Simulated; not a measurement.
# Relaxation around C on the P site in AlP

C on the P site in AlP, a crystal with space group F4̄3m: charge state −1, in a supercell of 32 atoms. The atoms were relaxed with LDA.

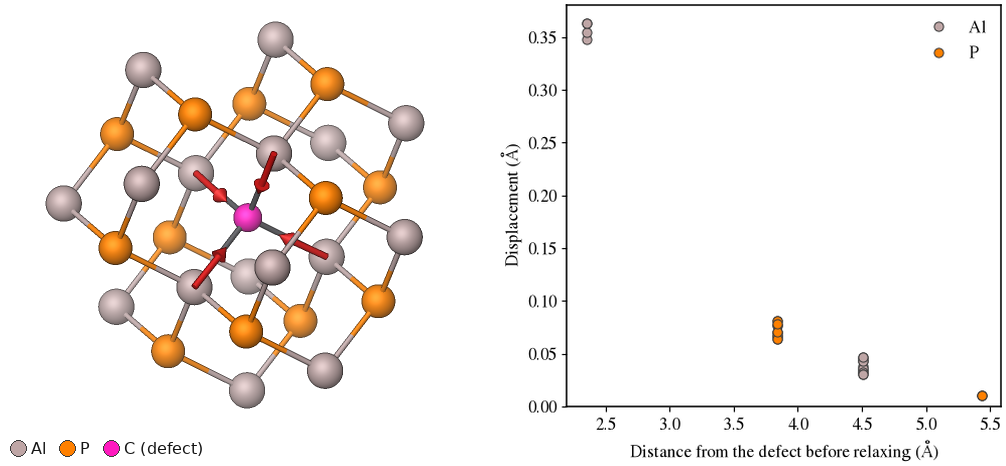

Left: the surroundings of the defect before relaxing, with arrows 4 times as long as the displacements. Right: how far each other atom moves.

The nearest neighbours of the C atom are four Al. Their distance from it shrinks from 2.35 to 2.00 Å on average. The largest displacement of another atom is 0.36 Å; beyond 4.7 Å, half the shortest distance between a defect and its periodic image, no atom moves by more than 0.02 Å.

Measured cost: 6.1 s on 4 threads of Intel Xeon Platinum 8488C (Sapphire Rapids), shared host (relaxation of atoms, LDA, Al16P15C, 32 atoms, charge -1, k-mesh 1×1×1, cutoff 420 eV).
